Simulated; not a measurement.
A series of calculations on Si$_{2}$H$_{4}$S and related structures

### Relaxation

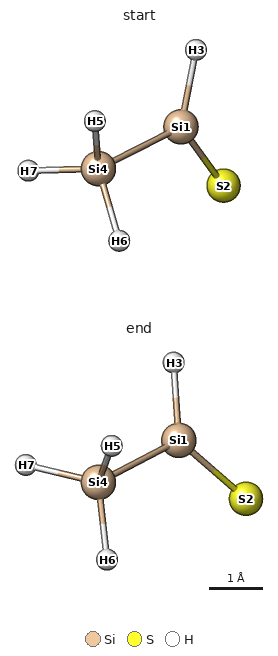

The structure of Si2H4S before (top) and after (bottom) a relaxation, at one scale.

A ball-and-stick model, seen from a free direction.

It is one of the separated products of a reaction.

Level of theory: RKS PBE0-D4/def2-TZVP.

Input
```yaml
crystal:
  periodic: [false, false, false]
  atoms:
    - {symbol: Si, position_ang: [-0.246448, -0.776826, -1.509992]}
    - {symbol: S, position_ang: [1.257392, -1.700308, -2.335033]}
    - {symbol: H, position_ang: [-0.938254, 0.375185, -2.160068]}
    - {symbol: Si, position_ang: [-1.194381, -1.417432, 0.535667]}
    - {symbol: H, position_ang: [-1.966526, -0.292653, 1.126879]}
    - {symbol: H, position_ang: [-0.107933, -1.838530, 1.453580]}
    - {symbol: H, position_ang: [-2.112043, -2.559577, 0.281270]}
basis:
  gaussian: {orbitals: def2-TZVP}
hamiltonian: {xc: pbe0, dispersion: d4}
relax: {f_tol: 0.005, max_steps: 200}
```

Run as
```bash
dft run in.yaml --threads 4 --pin off --events-out ev --progress --plain --max-ram 9574MiB
```

Q: Summarise the run.

A: The energy falls by 0.17 kcal/mol in 17 geometry steps. Largest force component: 0.038 eV/Å at the start, 0.004 eV/Å at the end. The forces were under the threshold at step 2 (counted from 0), but the run went on from there. The largest moves after the best rigid fit, 0.56 Å, are those of S2 and H3. Largest moves by element: H 0.56 Å, S 0.56 Å, Si 0.06 Å. Among other motions, groups turn about Si1–Si4 by about 40°. Cost: 20 s on 4 threads of Arm Neoverse V2, on a shared host.

### Relaxation

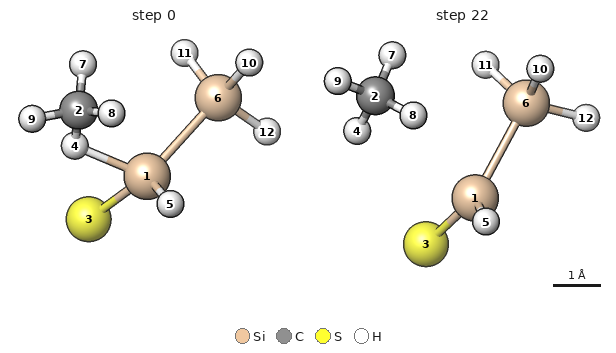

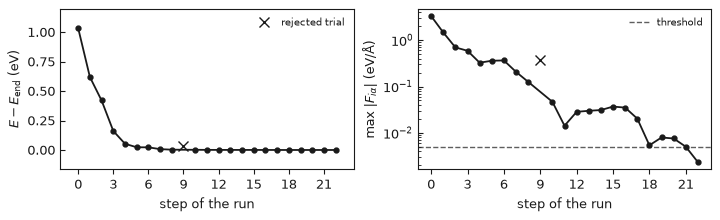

First and last geometry of a relaxation of CH$_{8}$SSi$_{2}$ (started from a transition state, displaced along its imaginary mode), with the history of the run. The picture is a ball-and-stick view, seen from a free direction.

Level of theory: RKS PBE0-D4/def2-TZVP. Set-up: force threshold 0.005 eV/Å; at most 200 steps.

Q: Read the history and describe the run.

A: It converged. After 21 accepted moves (22 points after the start) the energy has fallen by 1.033 eV. Largest force component: 3.3 eV/Å at the start, 0.0023 eV/Å at the end. The line search rejected the trial step at point 9 of the run, counted from 0. H9 moves most after the best rigid fit: 0.94 Å. By element the largest moves are H 0.94 Å, S 0.91 Å, Si 0.71 Å, C 0.45 Å. Among the contacts that change: Si1–H4 1.703 → 3.016 Å, Si1–C2 2.266 → 3.414 Å, C2–H4 1.032 → 1.091 Å, C2–H8 1.124 → 1.092 Å. Bonds break, among them: Si1–H4 (1.70 → 3.02 Å). Among the angles between lasting bonds that change: H4–C2–H9 93.1° → 108.9°, H4–C2–H8 121.8° → 110.4°, H5–Si1–Si6 109.0° → 113.8°. Cost: 66 s on 4 threads of Arm Neoverse V2, on a shared host.

### Reaction

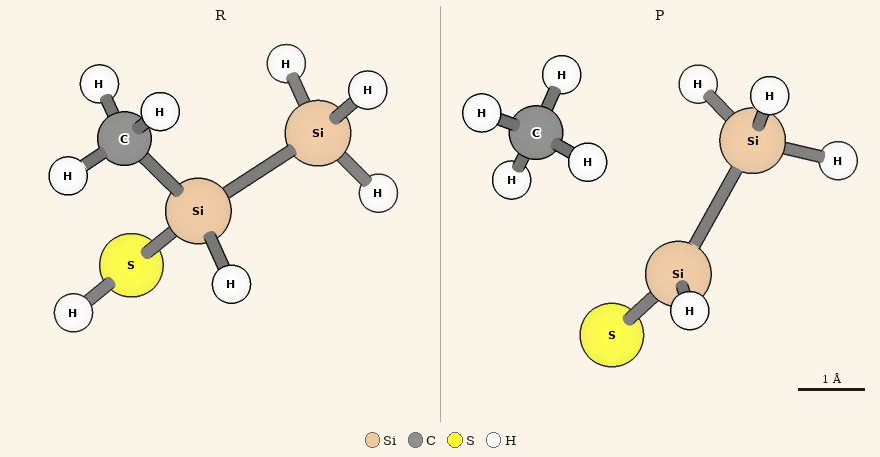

Reactant (R) and product (P) of one elementary step of CH$_{8}$SSi$_{2}$. Style: ball-and-stick. Shown at a tilt.

Stationary points at PBE0-D4/def2-TZVP, single-point energies with CCSD(T)/CBS, PBE-D4, B3LYP-D4 (def2-TZVPP where no basis is named). The energies are electronic, without zero-point or thermal terms, and both ends are the minima reached downhill from the saddle, with any fragments still in contact. CCSD(T)/CBS stands for a frozen-core estimate: MP2 correlation extrapolated from def2-TZVPP and def2-QZVPP, CCSD(T) minus MP2 from the smaller set.

Q: Predict the saddle point between them and the barrier.

A: Counted by bonded pieces, R holds CH₈SSi₂ and P holds CH₄ + Si₂H₄S. From R over the saddle to P, a bond forms: C–H (3.41 → 1.35 → 1.09 Å). Bonds break: C–Si (1.87 → 2.10 → 3.41 Å), H–S (1.34 → 1.84 → 3.56 Å). The saddle has one imaginary mode, 1265i cm⁻¹. With CCSD(T)/CBS the barrier is 55.8 kcal/mol from R and 33.0 kcal/mol from P, and P lies 22.8 kcal/mol above R.

```csv
level,barrier from R (kcal/mol),barrier from P (kcal/mol),P less R (kcal/mol)
CCSD(T)/CBS,55.8,33.0,22.8
PBE-D4,48.1,26.4,21.8
B3LYP-D4,55.2,34.5,20.7
```

Against CCSD(T)/CBS, B3LYP-D4 comes closest on the barrier from R (−0.6 kcal/mol) and PBE-D4 misses most (−7.7 kcal/mol).

The saddle point in the same view, with dashed sticks for the bonds that form or break:

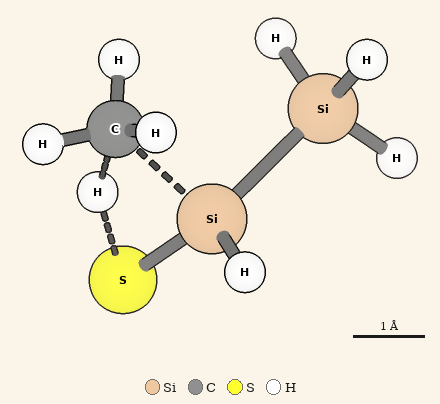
